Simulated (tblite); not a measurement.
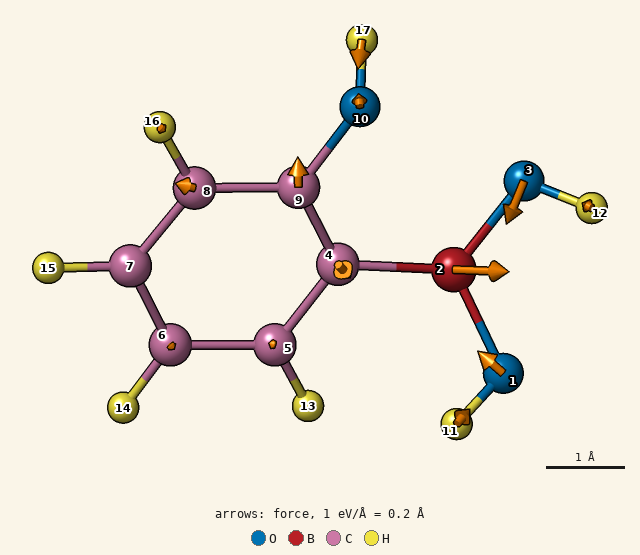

Starting geometry of C₆H₇BO₃ with the computed forces as orange arrows. The picture is a ball-and-stick view, seen at a tilt.

The calculation used GFN2-xTB geometry optimisation, gas phase in tblite 0.8.0. 

**Is this structure relaxed? If not, where do the atoms go?**

It isn't relaxed: the largest force vector, on B2, is 4.24 eV/Å. The final displacements follow the starting forces only in part (cosine between the two patterns 0.31). Over 110 geometry steps the energy falls by 145.9 kJ/mol. H17 moves most after the best rigid fit: 1.09 Å. By element the largest moves are H 1.09 Å, O 0.45 Å, B 0.32 Å, C 0.28 Å. Among the contacts that change: B2–O3 1.475 → 1.364 Å, C9–O10 1.395 → 1.349 Å, O10–H17 1.014 → 0.971 Å, C4–C9 1.364 → 1.406 Å. Among the angles between lasting bonds that change: C9–O10–H17 117.4° → 108.9°, O1–B2–C4 116.2° → 124.2°, B2–O1–H11 110.9° → 116.7°. Among other motions, torsion angles change about C9–O10 by about 95°, O1–B2 by about 25°.

A run of the GFN2-xTB geometry optimisation behind this (17 atoms in its input) took 0.59 s on one thread of Arm Neoverse V2, with a peak memory of 0.18 GiB. The host was shared with other jobs, which can slow a run.
